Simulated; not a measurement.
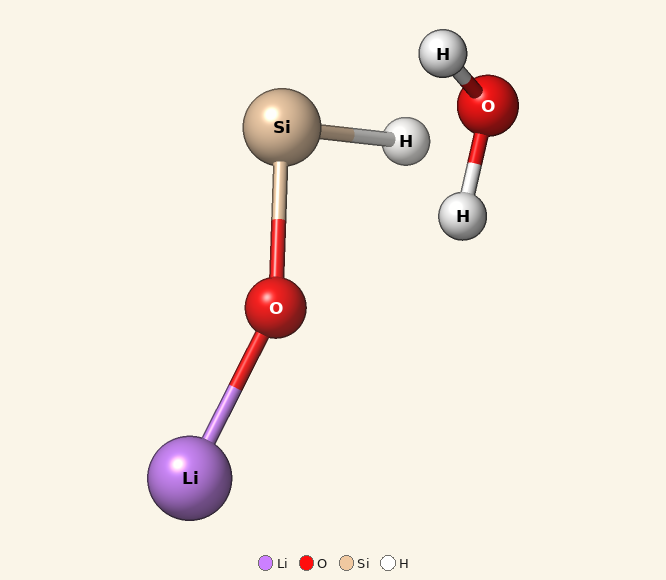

The geometry was computed by an optimisation with PBE0-D4/def2-TZVP. No frequency run is at hand to confirm it as a minimum. Method: RKS PBE0-D4/def2-TZVPP.

What does the calculation give?

The species is H₃LiO₂Si.
- HOMO energy (Kohn–Sham orbital): −4.18 eV
- LUMO energy (Kohn–Sham orbital): −1.29 eV
- HOMO–LUMO gap: 2.89 eV
- dispersion correction: −9.9 kJ/mol

Run time: the PBE0-D4/def2-TZVPP run behind this (7 atoms in its input) needed 2 s of wall time on 2 threads of Arm Neoverse V2. The host was shared, so the time is rough. The program was a development build.
